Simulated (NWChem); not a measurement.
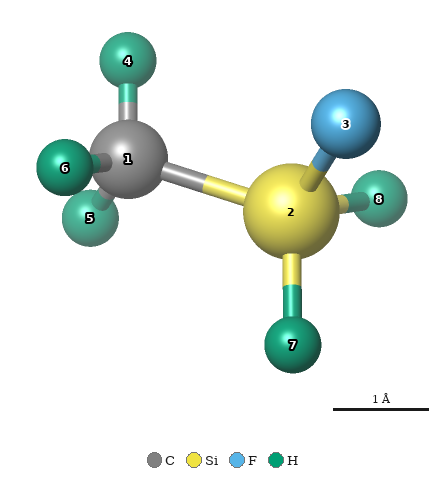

Fig. 1: The input geometry (ball-and-stick view, seen at a tilt; atoms are numbered from 1 in the order of the input). Bond lengths as drawn: C–H 1.09 Å, C–Si 1.85 Å, F–Si 1.60 Å and H–Si 1.48 Å.

## CH5FSi: excited-state calculation (part 1 of 2)

System: CH5FSi, SMILES C[SiH2]F.
Method: TDA (B3LYP)/6-31G*, RKS (NWChem 7.3.0).

The geometry comes from this level: PBE0-D4/def2-TZVP.

Input:
```
start run
title "CH5FSi"
memory stack 880 mb heap 220 mb global 1100 mb

geometry units bohr noautosym nocenter noautoz
  C   -0.98530320   1.32337521  -0.82581032
  Si   0.84735319  -1.21320417   0.74681976
  F    3.67835190  -1.22756609  -0.33788303
  H   -1.06278197   1.02517642  -2.86690350
  H   -2.92283940   1.34775267  -0.10676953
  H   -0.14588686   3.17530681  -0.46940797
  H    1.01799546  -0.79519675   3.51621340
  H   -0.25265638  -3.74392540   0.23810549
end

basis spherical bse
  * library 6-31G*
end

dft
  xc b3lyp
  grid fine
  convergence energy 1e-08
  iterations 100
  mulliken
  noprint "final vectors analysis"
end

tddft
  cis
  nroots 4
  notriplet
end

task tddft
```

Run as:
```bash
nwchem run.nw > run.out
```

What the program printed:
```
Northwest Computational Chemistry Package (NWChem) 7.3.0
             --------------------------------------------------------

           Job information
           ---------------

    nwchem branch   = 7.3.0
    use scalapack   = T
    input           = run.nw
    prefix          = run.
    data base       = ./run.db
    status          = startup
    nproc           =        1

           Memory information
           ------------------

    heap     =     28835834 doubles =      220.0 Mbytes
    stack    =    115343359 doubles =      880.0 Mbytes
    global   =    144179200 doubles =     1100.0 Mbytes (distinct from heap & stack)
    total    =    288358393 doubles =     2200.0 Mbytes
    verify   = yes
    hardfail = no

           Directory information
           ---------------------

  0 permanent = .
  0 scratch   = .

                                NWChem Input Module
                                -------------------

                                      CH5FSi
                                      ------

                             Geometry "geometry" -> ""
                             -------------------------

 Output coordinates in a.u. (scale by  1.000000000 to convert to a.u.)

  No.       Tag          Charge          X              Y              Z
 ---- ---------------- ---------- -------------- -------------- --------------
    1 C                    6.0000    -0.98530320     1.32337521    -0.82581032
    2 Si                  14.0000     0.84735319    -1.21320417     0.74681976
    3 F                    9.0000     3.67835190    -1.22756609    -0.33788303
    4 H                    1.0000    -1.06278197     1.02517642    -2.86690350
    5 H                    1.0000    -2.92283940     1.34775267    -0.10676953
    6 H                    1.0000    -0.14588686     3.17530681    -0.46940797
    7 H                    1.0000     1.01799546    -0.79519675     3.51621340
    8 H                    1.0000    -0.25265638    -3.74392540     0.23810549

      Atomic Mass
      -----------

      C                 12.000000
      Si                27.976930
      F                 18.998400
      H                  1.007825

 Effective nuclear repulsion energy (a.u.)     115.9591154803

            Nuclear Dipole moment (a.u.)
            ----------------------------
        X                 Y               Z
 ---------------- ---------------- ----------------
    35.6901234100   -19.0835881800     2.7709053400

            XYZ format geometry
            -------------------
     8
 geometry
 C                    -0.52140004     0.70030005    -0.43700003
 Si                    0.44840003    -0.64200005     0.39520003
 F                     1.94650014    -0.64960005    -0.17880001
 H                    -0.56240004     0.54250004    -1.51710011
 H                    -1.54670011     0.71320005    -0.05650001
 H                    -0.07720001     1.68030012    -0.24840002
 H                     0.53870004    -0.42080003     1.86070013
 H                    -0.13370001    -1.98120014     0.12600001

 ==============================================================================
                                internuclear distances
 ------------------------------------------------------------------------------
       center one      |      center two      | atomic units |       a.u.
 ------------------------------------------------------------------------------
    2 Si               |   1 C                |     3.50229  |     3.50229
    3 F                |   2 Si               |     3.03172  |     3.03172
    4 H                |   1 C                |     2.06422  |     2.06422
    5 H                |   1 C                |     2.06680  |     2.06680
    6 H                |   1 C                |     2.06429  |     2.06429
    7 H                |   2 Si               |     2.80596  |     2.80596
    8 H                |   2 Si               |     2.80595  |     2.80595
 ------------------------------------------------------------------------------
                         number of included internuclear distances:          7
 ==============================================================================

 ==============================================================================
                                 internuclear angles
 ------------------------------------------------------------------------------
        center 1       |       center 2       |       center 3       |  degrees
 ------------------------------------------------------------------------------
    2 Si               |   1 C                |   4 H                |   111.04
    2 Si               |   1 C                |   5 H                |   110.05
    2 Si               |   1 C                |   6 H                |   111.07
    4 H                |   1 C                |   5 H                |   108.09
    4 H                |   1 C                |   6 H                |   108.40
    5 H                |   1 C                |   6 H                |   108.09
    1 C                |   2 Si               |   3 F                |   109.35
    1 C                |   2 Si               |   7 H                |   111.54
    1 C                |   2 Si               |   8 H                |   111.51
    3 F                |   2 Si               |   7 H                |   107.28
    3 F                |   2 Si               |   8 H                |   107.27
    7 H                |   2 Si               |   8 H                |   109.70
 ------------------------------------------------------------------------------
                            number of included internuclear angles:         12
 ==============================================================================

 Summary of "ao basis" -> "" (spherical)
 ------------------------------------------------------------------------------
       Tag                 Description            Shells   Functions and Types
 ---------------- ------------------------------  ------  ---------------------
 *                           6-31G*                   on all atoms

                                 NWChem DFT Module
                                 -----------------

                                      CH5FSi

                      Basis "ao basis" -> "ao basis" (spherical)
                      -----
  [basis functions not shown]

 Summary of "ao basis" -> "ao basis" (spherical)
 ------------------------------------------------------------------------------
       Tag                 Description            Shells   Functions and Types
 ---------------- ------------------------------  ------  ---------------------
 C                           6-31G*                  6       14   3s2p1d
 Si                          6-31G*                  8       18   4s3p1d
 F                           6-31G*                  6       14   3s2p1d
 H                           6-31G*                  2        2   2s

 Summary of "ao basis" -> "ao basis" (spherical)
 ------------------------------------------------------------------------------
       Tag                 Description            Shells   Functions and Types
 ---------------- ------------------------------  ------  ---------------------
 C                           6-31G*                  6       14   3s2p1d
 Si                          6-31G*                  8       18   4s3p1d
 F                           6-31G*                  6       14   3s2p1d
 H                           6-31G*                  2        2   2s

  Caching 1-el integrals
  itol2e modified to match energy
  convergence criterion.
  tol_rho modified to match energy
  convergence criterion.

            General Information
            -------------------
          SCF calculation type: DFT
          Wavefunction type:  closed shell.
          No. of atoms     :     8
          No. of electrons :    34
           Alpha electrons :    17
            Beta electrons :    17
          Charge           :     0
          Spin multiplicity:     1
          Use of symmetry is: off; symmetry adaption is: off
          Maximum number of iterations: 100
          AO basis - number of functions:    56
                     number of shells:    30
          Convergence on energy requested:  1.00D-08
          Convergence on density requested:  1.00D-05
          Convergence on gradient requested:  5.00D-04

              XC Information
              --------------
                         B3LYP Method XC Potential
                     Hartree-Fock (Exact) Exchange  0.200
                        Slater Exchange Functional  0.800 local
                    Becke 1988 Exchange Functional  0.720 non-local
              Lee-Yang-Parr Correlation Functional  0.810
                  VWN I RPA Correlation Functional  0.190 local

             Grid Information
             ----------------
          Grid used for XC integration:  fine
          Radial quadrature: Mura-Knowles
          Angular quadrature: Lebedev.
          Tag              B.-S. Rad. Rad. Pts. Rad. Cut. Ang. Pts.
          ---              ---------- --------- --------- ---------
          C                   0.70       70           8.0       590
          Si                  1.10      123           8.0       770
          F                   0.50       70          10.0       590
          H                   0.35       60          10.0       590
          Grid pruning is: on
          Number of quadrature shells:   563
          Spatial weights used:  Erf1

          Convergence Information
          -----------------------
          Convergence aids based upon iterative change in
          total energy or number of iterations.
          Levelshifting, if invoked, occurs when the
          HOMO/LUMO gap drops below (HL_TOL):  1.00D-02
          DIIS, if invoked, will attempt to extrapolate
          using up to (NFOCK): 10 stored Fock matrices.

                    Damping( 0%)  Levelshifting(0.5)       DIIS
                  --------------- ------------------- ---------------
          dE  on:    start            ASAP                start
          dE off:    2 iters        100 iters           100 iters

      Screening Tolerance Information
      -------------------------------
          Density screening/tol_rho:  1.00D-11
          AO Gaussian exp screening on grid/accAOfunc:  18
          CD Gaussian exp screening on grid/accCDfunc:  20
          XC Gaussian exp screening on grid/accXCfunc:  20
          Schwarz screening/accCoul:  1.00D-09

      Superposition of Atomic Density Guess
      -------------------------------------

 Sum of atomic energies:        -428.34105635

      Non-variational initial energy
      ------------------------------

 Total energy =    -429.432770
 1-e energy   =    -822.840132
 2-e energy   =     277.448247
 HOMO         =      -0.386420
 LUMO         =       0.067426

   Time after variat. SCF:      0.2

     ---------------------------------------------
      Total Density - Mulliken Population Analysis
     ---------------------------------------------
```

The NWChem run behind this (8 atoms in its input) took 49 s on one thread of Intel Xeon Platinum 8488C (Sapphire Rapids). The host was shared, so the time is rough.
